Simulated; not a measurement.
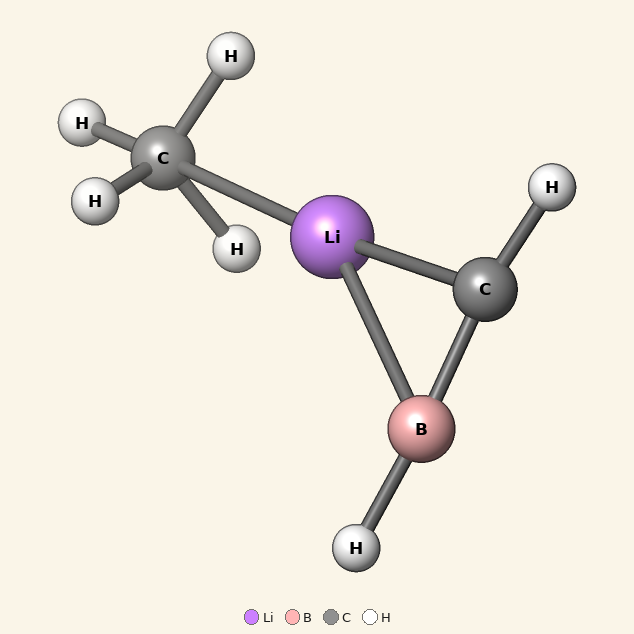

The computed structure is the end point of a PBE0-D4/def2-TZVP optimisation. No frequency run is at hand to confirm it as a minimum. Level of theory: RKS PBE0-D4/def2-TZVPP.

Q: Estimate the HOMO–LUMO gap.

A: 4.71 eV.

Q: What is the HOMO energy (Kohn–Sham orbital)?

A: −5.33 eV.

Q: What is the dispersion correction?

A: −8.9 kJ/mol.

Time and hardware: the PBE0-D4/def2-TZVPP run behind this (10 atoms in its input) took 2.6 s of wall time on 2 threads of Arm Neoverse V1. The host was shared, so the time is rough. The program was a development build.
